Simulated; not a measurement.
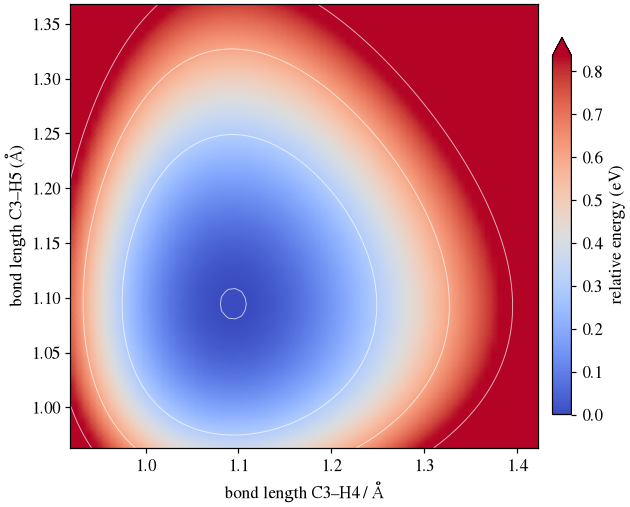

Energy landscape of C2H2Li, SMILES [Li][C+]=C, charge +1. Coordinates scanned: (1) bond length C3–H4; (2) bond length C3–H5. Nothing is relaxed (all other coordinates rigid). Grid: 15 × 15 points. Points are written as (first, second). Energies are in eV, from the lowest grid point. Level of theory: RKS PBE0-D4/def2-TZVP.

Drawn: a smooth colour map with a few white contour lines, one colour for all values above the top of the scale. Between grid points the surface is interpolated. 

**What does the map say about the system?**

The lowest grid point is at (1.099 Å, 1.108 Å). No other kind of well shows on this grid. The highest grid point, (1.423 Å, 1.368 Å), lies 1.83 eV above the lowest. Round the minimum the contours are nearly round: the two directions are equally stiff and uncoupled.

The values on the grid:

```csv
"bond length C3–H5 ↓, bond length C3–H4 →",0.919,0.955,0.991,1.027,1.063,1.099,1.135,1.171,1.207,1.243,1.279,1.315,1.351,1.387,1.423
1.368,1.50,1.20,0.99,0.86,0.79,0.78,0.81,0.87,0.96,1.07,1.20,1.34,1.50,1.66,1.83
1.339,1.37,1.07,0.86,0.73,0.67,0.65,0.68,0.74,0.83,0.94,1.07,1.22,1.37,1.53,1.70
1.310,1.25,0.95,0.74,0.61,0.55,0.53,0.56,0.62,0.71,0.82,0.95,1.09,1.25,1.41,1.58
1.281,1.14,0.84,0.63,0.50,0.43,0.42,0.44,0.50,0.59,0.71,0.83,0.98,1.13,1.29,1.46
1.252,1.04,0.73,0.53,0.39,0.33,0.31,0.34,0.40,0.49,0.60,0.73,0.87,1.03,1.19,1.35
1.223,0.94,0.64,0.43,0.30,0.23,0.22,0.24,0.30,0.39,0.50,0.63,0.78,0.93,1.09,1.26
1.194,0.86,0.56,0.35,0.22,0.15,0.14,0.16,0.22,0.31,0.42,0.55,0.69,0.85,1.01,1.17
1.165,0.80,0.50,0.29,0.16,0.09,0.07,0.10,0.16,0.24,0.36,0.48,0.63,0.78,0.94,1.11
1.137,0.75,0.45,0.24,0.11,0.04,0.03,0.05,0.11,0.20,0.31,0.44,0.58,0.73,0.89,1.06
1.108,0.73,0.43,0.22,0.09,0.02,0.00,0.03,0.09,0.17,0.28,0.41,0.55,0.71,0.87,1.03
1.079,0.73,0.43,0.22,0.09,0.02,0.00,0.03,0.09,0.17,0.28,0.41,0.55,0.71,0.87,1.03
1.050,0.76,0.46,0.25,0.12,0.05,0.03,0.06,0.12,0.20,0.31,0.44,0.58,0.74,0.90,1.06
1.021,0.83,0.53,0.32,0.19,0.12,0.10,0.13,0.18,0.27,0.38,0.51,0.65,0.80,0.96,1.13
0.992,0.94,0.64,0.43,0.30,0.23,0.21,0.24,0.29,0.38,0.49,0.62,0.76,0.91,1.07,1.24
0.963,1.10,0.80,0.59,0.46,0.39,0.37,0.40,0.45,0.54,0.65,0.78,0.92,1.07,1.23,1.40
```

The input of one point:

```yaml
crystal:
  periodic: [false, false, false]
  atoms:
    - { symbol: Li, position_ang: [-2.41322, 0.664401, -0.848897] }
    - { symbol: C, position_ang: [-0.52616, 0.144618, -0.185029] }
    - { symbol: C, position_ang: [0.635583, -0.175147, 0.223595] }
    - { symbol: H, position_ang: [0.897277, -1.222486, 0.429501] }
    - { symbol: H, position_ang: [1.417271, 0.59362, 0.383674] }
total_charge: 1
basis:
  gaussian: { orbitals: def2-TZVP }
hamiltonian:
  xc: pbe0
  dispersion: d4
output:
  forces: true
```

Time for the 225 points that were run: 5.1 min on 1 thread of Arm Neoverse V2 (shared host).
